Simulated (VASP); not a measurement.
# Density of states by layer: Zr(101̄0)

A slab of 12 layers with Zr(101̄0) faces, relaxed. A PBEsol calculation by VASP (a plane-wave cutoff of 320 eV and 9 × 6 × 1 k-points). The curves give the density of states an atom of a layer. Energies come in steps of 0.2 eV.

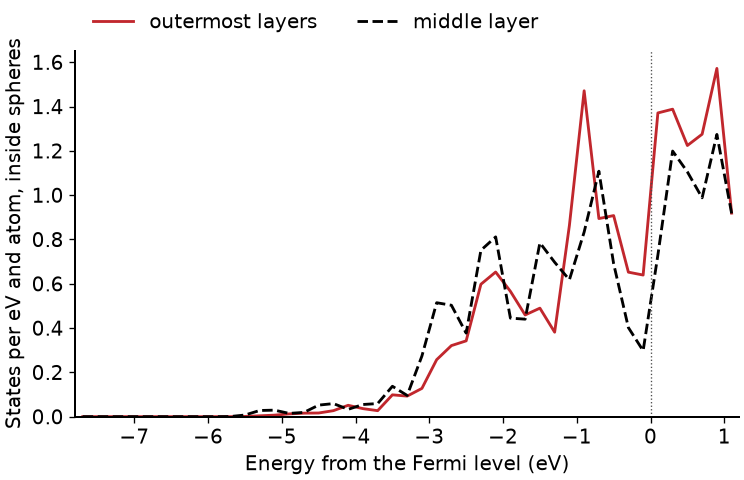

On average between 0 and 1 eV the outermost layers have 1.4 states per eV and atom, the middle layer 1.1. Between −4 and −2 eV the outermost layers have 0.26 states per eV and atom on average, the middle layer 0.36.

Cost of the run (VASP, SCF, PBEsol, Zr, 12 atoms, k-mesh 9×6×1, cutoff 320 eV): 4.6 min of wall time on 4 MPI ranks of AMD EPYC 7R43 (Zen 3), shared host.
